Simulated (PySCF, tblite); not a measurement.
# C3H12SeSi2: geometry, infrared bands and NMR shifts

What infrared bands and NMR shifts should C3H12SeSi2 (`CCC[SiH2][Se][SiH3]`) show?

Programs: tblite 0.8.0 and PySCF 2.14.0, with density-fitted response routines of our own. Each step states its level of theory. These are calculated values for one molecule in the gas phase, unless marked as measured. Atoms are numbered from 0 throughout.

## 1. The molecule as given

18 atoms, charge 0, multiplicity 1; geometry from: force field or distance geometry start.

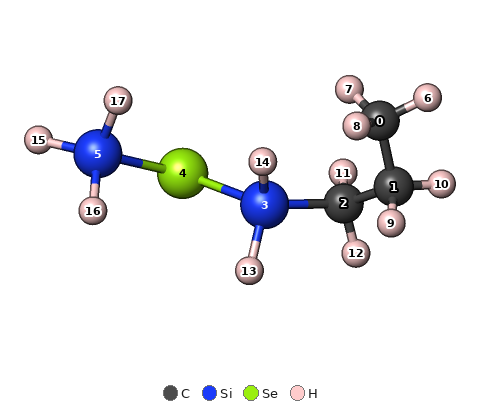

The starting geometry (carbon dark grey, silicon blue, selenium green, hydrogen pink), atoms numbered.

## 2. Optimising the geometry with GFN2-xTB

The job: settings as JSON, then the geometry in Å.

```
{"job": {"kind": "relax", "xc": "GFN2-xTB", "basis": "xTB"}, "charge": 0, "multiplicity": 1}
C     -2.033100     1.071300     0.244200
C     -2.305600    -0.312000    -0.331800
C     -1.163900    -1.262600    -0.005000
Si     0.354300    -0.518700    -0.793700
Se     2.232800    -1.018400     0.435200
Si     3.828100     0.407300    -0.388800
H     -3.021800     1.475300     0.576100
H     -1.306000     1.052300     1.100400
H     -1.686000     1.773700    -0.557500
H     -2.376100    -0.235100    -1.421600
H     -3.227000    -0.703000     0.143500
H     -1.023900    -1.486800     1.045800
H     -1.417700    -2.219800    -0.519400
H      0.560800    -1.085600    -2.138700
H      0.293700     0.930600    -0.899200
H      5.148500     0.116200     0.191800
H      3.781000     0.259700    -1.851600
H      3.353000     1.762100    -0.106100
```

Run with:

```
$ OMP_NUM_THREADS=1 python probes_run.py task.json out
```

The driver reads the jobs from task.json and runs them one after another.

Standard output:

```text
step      E/eV     max force
  0    -522.90171    1.354
  1    -523.01081    0.876
  2    -523.06690    0.547
  3    -523.09708    0.546
  4    -523.12293    0.383
  5    -523.13868    0.328
  6    -523.15371    0.289
  7    -523.16652    0.278
  8    -523.17676    0.257
  9    -523.18430    0.189
 10    -523.19059    0.223
 11    -523.19685    0.198
 12    -523.20346    0.240
 13    -523.20955    0.202
 14    -523.21446    0.171
 15    -523.21835    0.164
 16    -523.22183    0.141
 17    -523.22506    0.141
 18    -523.22784    0.132
 19    -523.23018    0.109
 20    -523.23236    0.119
 21    -523.23465    0.118
 22    -523.23714    0.126
 23    -523.23989    0.146
 24    -523.24292    0.144
 25    -523.24606    0.133
 26    -523.24905    0.136
 27    -523.25173    0.114
 28    -523.25417    0.143
 29    -523.25658    0.154
 30    -523.25880    0.120
 31    -523.26058    0.096
 32    -523.26193    0.098
 33    -523.26305    0.088
 34    -523.26407    0.079
 35    -523.26514    0.124
 36    -523.26643    0.152
 37    -523.26797    0.149
 38    -523.26963    0.110
 39    -523.27126    0.098
 40    -523.27296    0.119
 41    -523.27493    0.171
 42    -523.27735    0.199
 43    -523.28013    0.180
 44    -523.28255    0.103
 45    -523.28382    0.122
 46    -523.28288    0.172
 47    -523.28535    0.068
 48    -523.28596    0.062
 49    -523.28754    0.050
 50    -523.28795    0.045
 51    -523.28858    0.052
 52    -523.28910    0.059
 53    -523.28980    0.056
 54    -523.29031    0.052
 55    -523.29080    0.049
 56    -523.29125    0.048
 57    -523.29177    0.054
 58    -523.29229    0.063
 59    -523.29275    0.056
 60    -523.29317    0.046
 61    -523.29362    0.057
 62    -523.29415    0.061
 63    -523.29470    0.059
 64    -523.29520    0.054
 65    -523.29570    0.052
 66    -523.29630    0.060
 67    -523.29701    0.080
 68    -523.29764    0.067
 69    -523.29812    0.040
 70    -523.29854    0.047
 71    -523.29905    0.053
 72    -523.29970    0.060
 73    -523.30035    0.056
 74    -523.30085    0.057
 75    -523.30128    0.045
 76    -523.30173    0.056
 77    -523.30214    0.056
 78    -523.30246    0.041
 79    -523.30273    0.040
 80    -523.30303    0.044
 81    -523.30343    0.046
 82    -523.30384    0.046
 83    -523.30414    0.042
 84    -523.30434    0.037
 85    -523.30451    0.037
 86    -523.30473    0.041
 87    -523.30514    0.040
 88    -523.30538    0.035
 89    -523.30565    0.037
 90    -523.30594    0.040
 91    -523.30632    0.040
 92    -523.30671    0.038
 93    -523.30700    0.030
 94    -523.30716    0.031
 95    -523.30729    0.029
 96    -523.30741    0.026
 97    -523.30756    0.027
 98    -523.30772    0.029
 99    -523.30787    0.028
100    -523.30802    0.030
101    -523.30820    0.034
102    -523.30844    0.035
103    -523.30874    0.035
104    -523.30913    0.056
105    -523.30961    0.061
106    -523.31021    0.072
107    -523.31089    0.075
108    -523.31150    0.057
109    -523.31209    0.053
110    -523.31265    0.062
111    -523.31335    0.055
112    -523.31408    0.060
113    -523.31475    0.049
114    -523.31527    0.059
115    -523.31586    0.065
116    -523.31654    0.079
117    -523.31766    0.088
118    -523.31897    0.079
119    -523.32013    0.071
120    -523.32052    0.115
121    -523.32142    0.055
122    -523.32187    0.046
123    -523.32255    0.055
124    -523.32345    0.075
125    -523.32479    0.078
126    -523.32616    0.074
127    -523.32723    0.082
128    -523.32787    0.080
129    -523.32837    0.062
130    -523.32885    0.047
131    -523.32916    0.041
132    -523.32938    0.045
133    -523.32985    0.053
134    -523.33038    0.045
135    -523.33077    0.038
136    -523.33106    0.038
137    -523.33131    0.043
138    -523.33158    0.041
139    -523.33193    0.038
140    -523.33232    0.045
141    -523.33271    0.036
142    -523.33300    0.034
143    -523.33320    0.032
144    -523.33336    0.030
145    -523.33352    0.027
146    -523.33369    0.025
147    -523.33387    0.034
148    -523.33405    0.043
149    -523.33423    0.043
150    -523.33445    0.033
151    -523.33471    0.035
152    -523.33502    0.034
153    -523.33532    0.035
154    -523.33555    0.039
155    -523.33574    0.034
156    -523.33593    0.030
157    -523.33612    0.028
158    -523.33631    0.027
159    -523.33646    0.026
160    -523.33657    0.020
161    -523.33665    0.018
162    -523.33673    0.020
163    -523.33680    0.024
164    -523.33689    0.022
165    -523.33697    0.020
166    -523.33702    0.013
167    -523.33705    0.008
```

The steps of the relaxation: (not every step is listed)

```tsv
step	energy from step 0 (eV)	largest force (eV/Å)
0	0.0000	1.3541
1	-0.1091	0.8760
2	-0.1652	0.5469
3	-0.1954	0.5458
4	-0.2212	0.3827
5	-0.2370	0.3281
6	-0.2520	0.2889
7	-0.2648	0.2784
8	-0.2750	0.2565
23	-0.3382	0.1458
38	-0.3679	0.1100
53	-0.3881	0.0559
68	-0.3959	0.0671
83	-0.4024	0.0415
98	-0.4060	0.0288
113	-0.4130	0.0489
128	-0.4262	0.0800
143	-0.4315	0.0321
158	-0.4346	0.0275
162	-0.4350	0.0203
163	-0.4351	0.0237
164	-0.4352	0.0217
165	-0.4353	0.0198
166	-0.4353	0.0127
167	-0.4353	0.0075
```

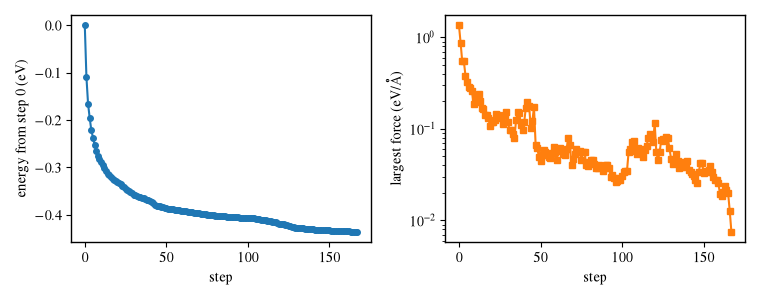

Energy and force, step by step.

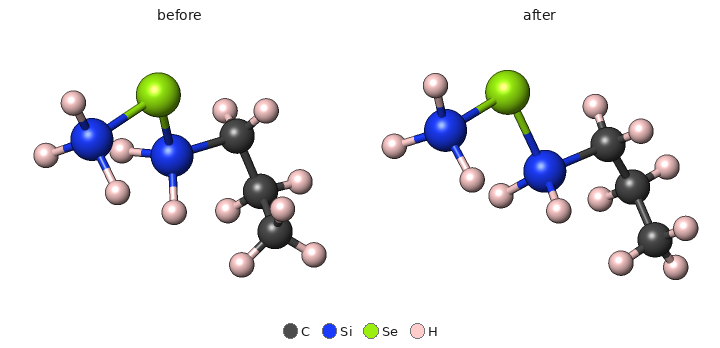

Before and after, at one scale.

Close pairs (by a distance rule), those that changed most:

```tsv
bond	before (Å)	after (Å)	change (Å)
C0–H7	1.123	1.088	-0.036
C0–H8	1.121	1.087	-0.034
C2–Si3	1.866	1.897	+0.031
C0–H6	1.118	1.088	-0.031
C2–H12	1.116	1.093	-0.023
Se4–Si5	2.293	2.274	-0.018
Si5–H15	1.471	1.454	-0.017
C1–H10	1.108	1.093	-0.015
```

The next job starts from the end point, and lists it.

## 3. Vibrational analysis with GFN2-xTB

The job: settings as JSON, then the geometry in Å.

```
{"job": {"kind": "ir", "xc": "GFN2-xTB", "basis": "xTB"}, "charge": 0, "multiplicity": 1}
C     -2.590641     0.979844     0.091476
C     -2.338267    -0.475249    -0.274942
C     -0.966052    -0.963109     0.177053
Si     0.491652    -0.048527    -0.620099
Se     2.344364    -1.304355    -0.086316
Si     4.054600     0.075818    -0.671896
H     -3.608651     1.266617    -0.162412
H     -2.448846     1.131813     1.159015
H     -1.906782     1.635153    -0.442149
H     -2.430651    -0.596829    -1.356064
H     -3.107682    -1.096040     0.192252
H     -0.892367    -0.876276     1.263754
H     -0.871561    -2.027652    -0.051890
H      0.394402     0.014717    -2.080261
H      0.734422     1.293454    -0.085210
H      5.207051    -0.442399     0.048039
H      4.229757     0.011157    -2.118540
H      3.696494     1.428181    -0.258227
```

Standard output:

```text
mode    cm-1     km/mol
  1      17.8      1.15
  2      34.8      1.06
  3      43.2      0.53
  4      63.8      0.93
  5     102.3      0.05
  6     119.7      0.73
  7     191.3      0.72
  8     256.0      1.26
  9     355.4     47.18
 10     369.8     29.64
 11     414.0     11.78
 12     436.2     33.92
 13     517.2     36.37
 14     533.3     38.42
 15     568.9     20.89
 16     682.1    344.51
 17     709.0    177.43
 18     745.2    414.07
 19     753.9    209.49
 20     759.0    218.27
 21     767.1     28.78
 22     784.4    456.11
 23     846.0      3.33
 24     943.7      2.32
 25    1021.2     13.28
 26    1065.4      4.04
 27    1126.8     10.04
 28    1198.9      9.03
 29    1246.9     10.46
 30    1298.8      5.57
 31    1348.0      5.69
 32    1417.1      5.67
 33    1458.4      1.47
 34    1500.7      1.85
 35    1503.8      3.44
 36    1508.0      3.12
 37    2229.7    255.63
 38    2241.6    130.29
 39    2293.1    325.24
 40    2297.4    203.05
 41    2338.3    210.93
 42    2954.5     15.54
 43    2957.0     52.78
 44    2970.7     31.11
 45    2982.5     40.75
 46    3034.1     51.30
 47    3036.0     58.57
 48    3042.3     25.47
```

The strongest bands and the atoms that carry them (share of the mass-weighted mode):

```tsv
cm⁻¹	km/mol	atoms
682	344.5	H14 41 %, H13 38 %
745	414.1	H15 41 %, H17 40 %
754	209.5	H15 32 %, H16 23 %, H17 12 %
759	218.3	H15 19 %, H14 17 %, C2 13 %, H16 13 %
784	456.1	H13 23 %, H16 23 %, H14 20 %, H17 18 %
2230	255.6	H14 67 %, H13 28 %
2293	325.2	H17 84 %, H16 11 %
2338	210.9	H15 96 %
```

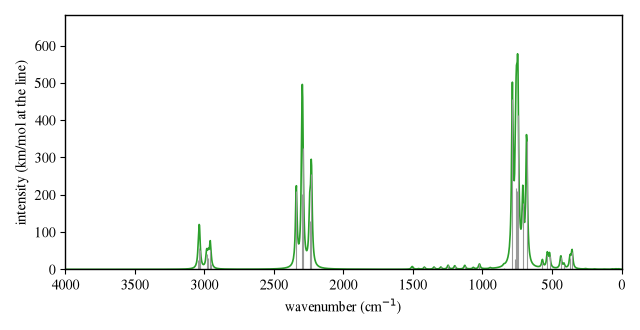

The infrared spectrum from these modes, unscaled. Lines are broadened to a width of 14 cm⁻¹ (Lorentzian).

## 4. Nuclear shieldings: PBE0/pcSseg-1

Settings changed since step 3:

```diff
@@ -1,2 +1,2 @@
-{"job": {"kind": "ir", "xc": "GFN2-xTB", "basis": "xTB"}, "charge": 0, "multiplicity": 1}
+{"job": {"kind": "nmr", "xc": "PBE0", "basis": "pcSseg-1"}, "charge": 0, "multiplicity": 1}
 C     -2.590641     0.979844     0.091476
```

Method: GIAO PBE0/pcSseg-1 NMR shielding, non-relativistic, gas phase.

Standard output:

```text
coarse grid: 65360 points
cycle   1  E = -3101.1055472831  dE = -8.042e-01  |g| = 7.337e-01  |ddm| = 3.772e+00
cycle   2  E = -3101.1032188446  dE =  2.328e-03  |g| = 5.053e-01  |ddm| = 7.864e-01
cycle   3  E = -3101.1485172001  dE = -4.530e-02  |g| = 1.478e-01  |ddm| = 5.269e-01
cycle   4  E = -3101.1542526756  dE = -5.735e-03  |g| = 2.815e-02  |ddm| = 1.499e-01
cycle   5  E = -3101.1543787407  dE = -1.261e-04  |g| = 5.910e-03  |ddm| = 2.548e-02
cycle   6  E = -3101.1543878583  dE = -9.118e-06  |g| = 1.336e-03  |ddm| = 6.510e-03
final grid: 135016 points
cycle   7  E = -3101.1543431865  dE =  5.525e-08  |g| = 1.516e-03  |ddm| = 2.902e-03
cycle   8  E = -3101.1543429511  dE =  2.354e-07  |g| = 1.787e-03  |ddm| = 3.015e-03
cycle   9  E = -3101.1543436761  dE = -7.251e-07  |g| = 8.334e-05  |ddm| = 1.713e-03
cycle  10  E = -3101.1543436779  dE = -1.758e-09  |g| = 1.234e-05  |ddm| = 9.103e-05
cycle  11  E = -3101.1543436779  dE = -3.956e-11  |g| = 2.999e-06  |ddm| = 1.485e-05
converged SCF energy = -3101.1543436779

GIAO shielding tensors (ppm)
atom      isotropic    diamagn.    paramagn.     s11        s22        s33       span
  0 C      168.417     248.325     -79.909    156.970    164.322    183.957     26.987
  1 C      163.853     246.249     -82.395    157.699    162.367    171.493     13.794
  2 C      166.891     254.588     -87.697    152.361    157.076    191.236     38.876
  3 Si     370.796     881.248    -510.452    330.556    364.741    417.090     86.533
  4 Se    2451.835    3005.417    -553.582   2282.630   2463.098   2609.778    327.148
  5 Si     410.229     879.497    -469.268    374.428    398.122    458.136     83.708
  6 H       30.411      27.576       2.835     25.779     27.324     38.130     12.351
  7 H       30.863      30.478       0.384     27.048     29.161     36.379      9.331
  8 H       30.804      31.170      -0.366     25.917     31.048     35.445      9.528
  9 H       30.205      30.513      -0.308     25.702     29.175     35.737     10.036
 10 H       29.817      29.159       0.659     23.956     28.475     37.021     13.065
 11 H       30.510      33.434      -2.925     25.555     31.110     34.864      9.309
 12 H       30.260      32.384      -2.124     23.900     31.300     35.580     11.680
 13 H       26.804      30.855      -4.050     21.908     26.303     32.203     10.295
 14 H       26.637      31.581      -4.944     21.586     26.869     31.457      9.871
 15 H       27.041      28.177      -1.137     22.552     24.524     34.046     11.494
 16 H       26.975      28.148      -1.173     22.257     24.656     34.012     11.755
 17 H       27.047      28.901      -1.855     22.626     25.355     33.159     10.532
```

Wall time 37 s (1 thread of Arm Neoverse V1, shared host); peak memory 1 GiB.

Shifts follow as δ = σ(reference) − σ, with reference shieldings (ppm) from runs at the same level and on the same kind of geometry: 1H TMS 31.72, 13C TMS 186.9, 29Si TMS 349.2, 77Se Me2Se 1758. The references are single molecules in the gas phase. Atoms listed in one row are averaged.

```tsv
atoms	environment	σ (ppm)	δ (ppm)
C1	sp3 CH2	163.9	23.1
C2	sp3 CH2 bonded to Si	166.9	20.0
C0	methyl carbon	168.4	18.5
H13, H14	hydrogen on a silicon bonded to C, Se	26.72	5.00
H15, H16, H17	hydrogen on a silicon bonded to Se	27.02	4.70
H9, H10	hydrogen on an sp3 CH2	30.01	1.71
H11, H12	hydrogen on an sp3 CH2 bonded to Si	30.38	1.33
H6, H7, H8	hydrogen on a methyl carbon	30.69	1.02
Si3	silicon bonded to C, Se, 2 H	370.8	-21.6
Si5	silicon bonded to Se, 3 H	410.2	-61.1
Se4	selenium bonded to 2 Si	2452	-694
```

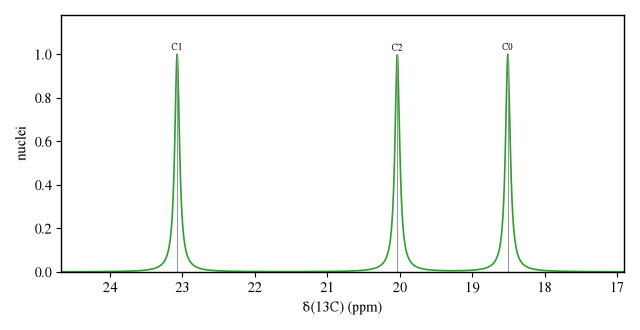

13C lines at the computed shifts, without couplings. Lines are broadened to a width of 0.08 ppm (Lorentzian).

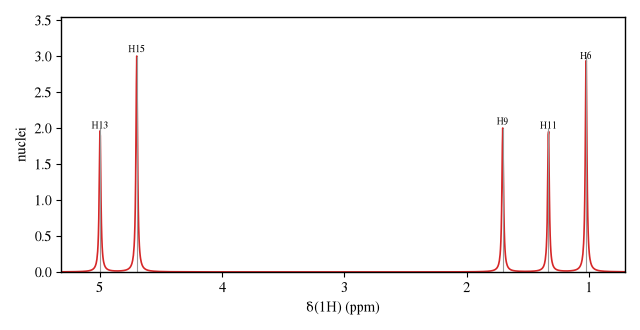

1H lines at the computed shifts, without couplings. Lines are broadened to a width of 0.02 ppm (Lorentzian).

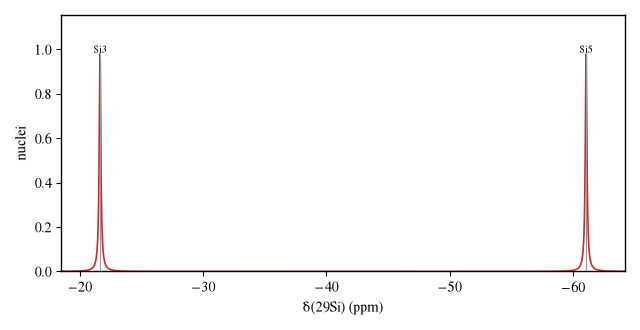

29Si lines at the computed shifts, without couplings. Lines are broadened to a width of 0.16 ppm (Lorentzian).

Charges from the same density, by scheme (e):

```tsv
atoms	Mulliken	IAO	Hirshfeld	ESP fit
C0	-0.29	-0.42	-0.12	-0.24
C1	-0.27	-0.24	-0.06	0.21
C2	-0.53	-0.53	-0.15	-0.33
Si3	0.64	0.63	0.30	0.23
Se4	-0.64	-0.36	-0.16	-0.33
Si5	0.51	0.49	0.28	0.32
```

IAO charges:

C0 -0.42; C1 -0.24; C2 -0.53; Si3 0.63; Se4 -0.36; Si5 0.49; H6 0.14; H7 0.14; H8 0.13; H9 0.13; H10 0.14; H11 0.15; H12 0.15; H13 -0.12; H14 -0.12; H15 -0.10; H16 -0.12; H17 -0.11

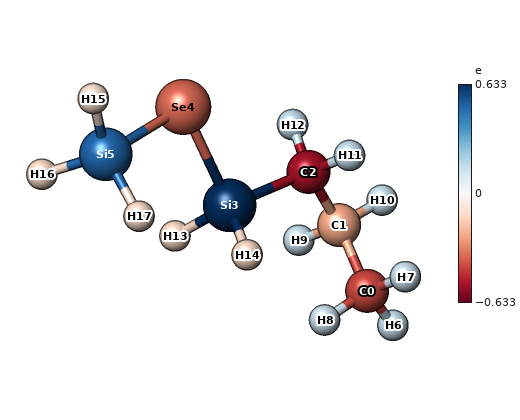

IAO charges, as colours on the atoms.

Mayer bond orders: C0–C1 1.05, C1–C2 1.04, C2–Si3 0.93, Si3–Se4 0.92, Se4–Si5 0.95.

## 5. Results

```
                                                              quantity                             value
                             strongest single infrared mode (GFN2-xTB)              784 cm⁻¹, 456 km/mol
                                          zero-point energy (GFN2-xTB)                     84.5 kcal/mol
                                13C shifts against TMS (PBE0/pcSseg-1)              23.1, 20.0, 18.5 ppm
1H shifts against TMS (PBE0/pcSseg-1, means over atoms taken as alike)  5.00, 4.70, 1.71, 1.33, 1.02 ppm
                               29Si shifts against TMS (PBE0/pcSseg-1)                  -21.6, -61.1 ppm
                             77Se shifts against Me2Se (PBE0/pcSseg-1)                          -694 ppm
```

The optimisation took 167 steps and gained 0.435 eV; among the close pairs (by a distance rule), C0–H7 changed most, from 1.123 to 1.088 Å. No mode is imaginary among the 48: a minimum at this level. The strongest single mode, at 784 cm⁻¹, is spread over several atoms, H13, H16, H14, H17 among them. Unscaled tight-binding wavenumbers are off by several per cent, some by more. Its intensities can rank the bands wrongly. At PBE0/pcSseg-1: The largest span, 327 ppm, is at Se4, where the paramagnetic term is -554 ppm. Spin-orbit coupling is left out, which matters for shieldings and couplings at and beside the heavy atoms.
